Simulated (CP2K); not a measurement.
# C6H12 (3,3-dimethyl-1-butene): MNDO

Aim: the energy change on altering one bond length of C6H12 (3,3-dimethyl-1-butene) at MNDO, from 2 runs. 

The results are computed with CP2K 2026.2.

### Step 1. The structure to begin with

C6H12: 18 atoms, total charge 0, spin state singlet. SMILES: `C=CC(C)(C)C`. The coordinates come from a GFN2-xTB relaxation. This is one conformer, not always the lowest.

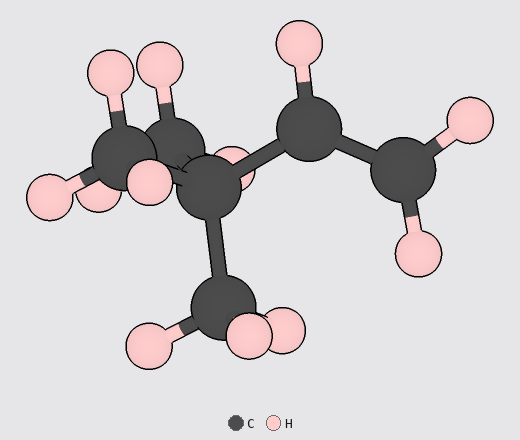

The structure, seen from a chosen angle (carbon dark grey, hydrogen pink).

### Step 2. Energy and gradient at MNDO

mol.inp

```
&GLOBAL
 PROJECT_NAME mol
 RUN_TYPE ENERGY_FORCE
 PRINT_LEVEL MEDIUM
&END GLOBAL
&FORCE_EVAL
 METHOD QS
 &DFT
  CHARGE 0
  MULTIPLICITY 1
  # Quickstep
  &QS
   METHOD MNDO
   EPS_DEFAULT 1.0E-10
   &SE
    &COULOMB
     CUTOFF [angstrom] 50
     RC_RANGE [angstrom] 0
    &END COULOMB
    &EXCHANGE
     CUTOFF [angstrom] 50
     RC_RANGE [angstrom] 0
    &END EXCHANGE
   &END SE
  &END QS
  &POISSON
   PERIODIC NONE
   POISSON_SOLVER ANALYTIC
  &END POISSON
  # self-consistent field
  &SCF
   SCF_GUESS ATOMIC
   EPS_SCF 1.0E-07
   MAX_SCF 150
   ADDED_MOS 2
   &DIAGONALIZATION
    ALGORITHM STANDARD
   &END DIAGONALIZATION
   &MIXING
    METHOD DIRECT_P_MIXING
    ALPHA 0.4
   &END MIXING
  &END SCF
  # extra output
  &PRINT
   &MOMENTS
    PERIODIC F
    REFERENCE COM
    MAX_MOMENT 1
   &END MOMENTS
   &MO ON
    ENERGIES T
    OCCUPATION_NUMBERS T
    NDIGITS 6
    &EACH
     QS_SCF 0
    &END EACH
    ADD_LAST NUMERIC
   &END MO
   &HIRSHFELD OFF
   &END HIRSHFELD
  &END PRINT
 &END DFT
 # structure
 &SUBSYS
  &CELL
   ABC [angstrom] 12.2 12.3 12.2
   PERIODIC NONE
  &END CELL
  &COORD
   C      1.146240    -1.349490     1.445480
   C      1.094040    -0.299620     0.648840
   C     -0.083210     0.176850    -0.162170
   C      0.320530     0.157500    -1.642390
   C     -0.398410     1.618760     0.258120
   C     -1.325890    -0.690590     0.034770
   H      2.046740    -1.602490     1.980700
   H      0.308570    -2.005350     1.606660
   H      1.976740     0.318260     0.531930
   H      1.193020     0.785000    -1.811990
   H     -0.494100     0.526700    -2.261570
   H      0.561830    -0.856050    -1.955560
   H      0.464010     2.262790     0.100330
   H     -1.230310     2.009540    -0.324020
   H     -0.666200     1.655600     1.311990
   H     -2.146510    -0.303630    -0.565500
   H     -1.634840    -0.688460     1.077280
   H     -1.132270    -1.715320    -0.272890
  &END COORD
  &TOPOLOGY
   &CENTER_COORDINATES
   &END CENTER_COORDINATES
  &END TOPOLOGY
 &END SUBSYS
 &PRINT
  &FORCES ON
  &END FORCES
 &END PRINT
&END FORCE_EVAL
```

Started as:

```bash
$ OMP_NUM_THREADS=1 cp2k.psmp mol.inp > mol.out
```

Output:

```text
CP2K| version string:                                       CP2K version 2026.2
[...]
 GLOBAL| Method name                                                        CP2K
[...]
 GLOBAL| Run type                                                   ENERGY_FORCE
[...]
                             - Atoms:                                         18
[...]
                             - Spherical basis functions:                     36
[...]
 Number of electrons:                                                         36
[...]
     1 P_Mix/Diag. 0.40E+00    0.0     0.82571995       -22.4329985836 -2.24E+01
[...]
    16 DIIS/Diag.  0.33E-07    0.0     0.00000009       -34.4392323185  2.84E-13
  *** SCF run converged in    16 steps ***
  Core-core repulsion energy [eV]:                           3317.91684699222606
  Core Hamiltonian energy [eV]:                             -1395.13982445879583
  Two-electron integral energy [eV]:                        -5719.83238575436735
  Electronic energy [eV]:                                   -4255.05601733597996
  Total energy [eV]:                                         -937.13917034375368
  Atomic reference energy [eV]:                               937.45417167889900
  Heat of formation [kcal/mol]:                                 7.26410393176598
[...]
 SE_DIPOLE| Moment [Debye]          0.02219454       0.00287052       0.00837559
 SE_DIPOLE| Derivative [a.u.]       0.00000000       0.00000000       0.00000000
 ENERGY| Total FORCE_EVAL ( QS ) energy [hartree]            -34.439232318497545
 FORCES| Atomic forces [hartree/bohr]
 FORCES|   Atom     x               y               z               |f|
 FORCES|      1  4.01258166E-03 -1.47119297E-02  1.24685344E-02   1.96978688E-02
 FORCES|      2  2.51033818E-03  1.37107138E-02 -9.31697007E-03   1.67657807E-02
 FORCES|      3  6.08595048E-03  2.43997766E-03  6.50540782E-04   6.58904299E-03
 FORCES|      4 -1.64551640E-04 -1.31245460E-03  1.34824375E-03   1.88874972E-03
 FORCES|      5 -2.16482882E-04 -1.88051982E-03  8.33373619E-04   2.06826768E-03
 FORCES|      6 -5.29001203E-04  1.96061865E-03 -1.58438221E-03   2.57568141E-03
 FORCES|      7  7.02600940E-03 -5.30072748E-03  6.66176019E-03   1.10381868E-02
 FORCES|      8 -3.65078332E-03 -1.09800153E-02  6.68883898E-03   1.33652356E-02
 FORCES|      9  1.04105509E-02  5.75917130E-03 -1.88393654E-04   1.18988703E-02
 FORCES|     10  1.39531326E-02  9.33298978E-03 -6.57397885E-03   1.80280838E-02
 FORCES|     11 -1.10662621E-02  5.48071877E-03 -1.37168172E-02   1.84567469E-02
 FORCES|     12  4.75409276E-03 -1.53347048E-02 -8.52891696E-03   1.81795763E-02
 FORCES|     13  1.19262752E-02  1.36040062E-02 -1.23539605E-03   1.81337042E-02
[...]
```

Wall time 1 s (1 thread of Intel Xeon Platinum 8375C at 2.90GHz (Ice Lake), shared host); peak memory 0.19 GiB.

### Step 3. The distorted shape at the same level

mol.inp

```
&GLOBAL
  PROJECT_NAME mol
  RUN_TYPE ENERGY_FORCE
  PRINT_LEVEL MEDIUM
&END GLOBAL

&FORCE_EVAL
  METHOD Quickstep
  &DFT
    &QS
      METHOD MNDO
      EPS_DEFAULT 1.0E-10
      &SE
        &COULOMB
          CUTOFF [angstrom] 50
          RC_RANGE [angstrom] 0
        &END COULOMB
        &EXCHANGE
          CUTOFF [angstrom] 50
          RC_RANGE [angstrom] 0
        &END EXCHANGE
      &END SE
    &END QS
    ! cluster boundary conditions
    &POISSON
      PERIODIC NONE
      POISSON_SOLVER ANALYTIC
    &END POISSON
    ! SCF settings
    &SCF
      SCF_GUESS ATOMIC
      EPS_SCF 1.0E-07
      MAX_SCF 150
      ADDED_MOS 2
      &DIAGONALIZATION
        ALGORITHM STANDARD
      &END DIAGONALIZATION
      &MIXING
        METHOD DIRECT_P_MIXING
        ALPHA 0.4
      &END MIXING
    &END SCF
    &PRINT
      &MOMENTS
        PERIODIC F
        REFERENCE COM
        MAX_MOMENT 1
      &END MOMENTS
      &MO ON
        ENERGIES T
        OCCUPATION_NUMBERS T
        NDIGITS 6
        &EACH
          QS_SCF 0
        &END EACH
        ADD_LAST NUMERIC
      &END MO
      &HIRSHFELD OFF
      &END HIRSHFELD
    &END PRINT
  &END DFT
  ! atoms, cell and kinds
  &SUBSYS
    ! vacuum box
    &CELL
      ABC 12.2 12.3 12.4
      PERIODIC NONE
    &END CELL
    &COORD
      C      1.455203    -1.351620     0.402927
      C      1.403003    -0.301750    -0.393713
      C      0.225753     0.174720    -1.204723
      C      0.629493     0.155370    -2.684943
      C     -0.089447     1.616630    -0.784433
      C     -1.016927    -0.692720    -1.007783
      H      2.355703    -1.604620     0.938147
      H      0.617533    -2.007480     0.564107
      H      2.285703     0.316130    -0.510623
      H      1.501983     0.782870    -2.854543
      H     -0.185137     0.524570    -3.304123
      H      0.870793    -0.858180    -2.998113
      H      0.772973     2.260660    -0.942223
      H     -0.921347     2.007410    -1.366573
      H     -0.357237     1.653470     0.269437
      H     -1.837547    -0.305760    -1.608053
      H     -1.634840    -0.688460     1.077280
      H     -0.823307    -1.717450    -1.315443
    &END COORD
    &TOPOLOGY
      &CENTER_COORDINATES
      &END CENTER_COORDINATES
    &END TOPOLOGY
  &END SUBSYS
  &PRINT
    &FORCES ON
    &END FORCES
  &END PRINT
&END FORCE_EVAL
```

Started as:

```bash
$ OMP_NUM_THREADS=1 cp2k.psmp mol.inp > mol.out
```

Output:

```text
CP2K| version string:                                       CP2K version 2026.2
[...]
 GLOBAL| Method name                                                        CP2K
[...]
 GLOBAL| Run type                                                   ENERGY_FORCE
[...]
                             - Atoms:                                         18
[...]
                             - Spherical basis functions:                     36
[...]
 Number of electrons:                                                         36
[...]
     1 P_Mix/Diag. 0.40E+00    0.0     0.82840423       -22.6150420491 -2.26E+01
[...]
    17 DIIS/Diag.  0.25E-07    0.0     0.00000005       -34.2429304646 -3.27E-13
  *** SCF run converged in    17 steps ***
  Core-core repulsion energy [eV]:                           3274.24577688930367
  Core Hamiltonian energy [eV]:                             -1387.09349056618953
  Two-electron integral energy [eV]:                        -5637.89962313923843
  Electronic energy [eV]:                                   -4206.04330213580852
  Total energy [eV]:                                         -931.79752524650473
  Atomic reference energy [eV]:                               937.45417167889900
  Heat of formation [kcal/mol]:                               130.44537595753124
[...]
 SE_DIPOLE| Moment [Debye]         -0.39436103      -0.01800434       0.99814773
 SE_DIPOLE| Derivative [a.u.]       0.00000000       0.00000000       0.00000000
 ENERGY| Total FORCE_EVAL ( QS ) energy [hartree]            -34.242930464633218
 FORCES| Atomic forces [hartree/bohr]
 FORCES|   Atom     x               y               z               |f|
 FORCES|      1  2.95601312E-03 -1.46924437E-02  1.20459485E-02   1.92278649E-02
 FORCES|      2  1.99337888E-03  1.35143488E-02 -9.38381229E-03   1.65730841E-02
 FORCES|      3 -8.22512103E-03 -3.61539664E-03  2.26222595E-02   2.43411243E-02
 FORCES|      4 -2.19908552E-03 -3.09733508E-03 -7.10817394E-05   3.79927813E-03
 FORCES|      5 -8.97609060E-04 -2.44410047E-03  1.62518628E-03   3.06929301E-03
 FORCES|      6 -1.67455553E-03  5.94201283E-03  2.11732689E-02   2.20549081E-02
 FORCES|      7  7.10069568E-03 -5.15356545E-03  6.69350256E-03   1.10354924E-02
 FORCES|      8 -4.36262616E-03 -1.04606858E-02  6.38795039E-03   1.30101639E-02
 FORCES|      9  1.02872592E-02  5.83259906E-03 -1.93348706E-04   1.18272692E-02
 FORCES|     10  1.36740396E-02  9.27456395E-03 -5.86447652E-03   1.75325121E-02
 FORCES|     11 -1.10939953E-02  5.53509714E-03 -1.38256254E-02   1.85704591E-02
 FORCES|     12  4.81862287E-03 -1.53890601E-02 -8.59272924E-03   1.82723095E-02
 FORCES|     13  1.19761932E-02  1.35543640E-02 -1.35146991E-03   1.81377082E-02
[...]
```

Run time: 0.99 s. Hardware: 1 thread of Intel Xeon Platinum 8375C at 2.90GHz (Ice Lake), shared host; peak memory 0.19 GiB.

### Step 4. Outcome

At MNDO:

| quantity | value |
| --- | --- |
| first shape: total energy | -34.43923 Eh |
| first shape: dipole moment | 0.02 D |
| first shape: HOMO energy | -10.08 eV |
| first shape: LUMO energy | 1.24 eV |
| first shape: HOMO–LUMO gap | 11.32 eV |
| first shape: heat of formation at this unrelaxed shape | 7.3 kcal/mol |
| first shape: largest force on an atom | 1.013 eV/Å |
| distorted shape: total energy | -34.24293 Eh |
| distorted shape: dipole moment | 1.07 D |
| distorted shape: HOMO energy | -9.00 eV |
| distorted shape: LUMO energy | -0.83 eV |
| distorted shape: HOMO–LUMO gap | 8.17 eV |
| distorted shape: heat of formation at this unrelaxed shape | 130.4 kcal/mol |
| distorted shape: largest force on an atom | 3.992 eV/Å |
| energy change with the C6–H17 bond stretched from 1.087 to 2.175 Å | 5.342 eV |

In words: One bond (distorted shape) is far stretched, which a spin-restricted single reference describes badly. With the C6–H17 bond stretched from 1.087 to 2.175 Å the energy rises by 5.34 eV (515 kJ/mol). The first shape isn't relaxed at this level, so the change isn't measured from a minimum. A restricted reference can't describe the breaking bond well at this length. The largest force (first shape) is 1.01 eV/Å: the shape isn't a stationary point for this species at this level.
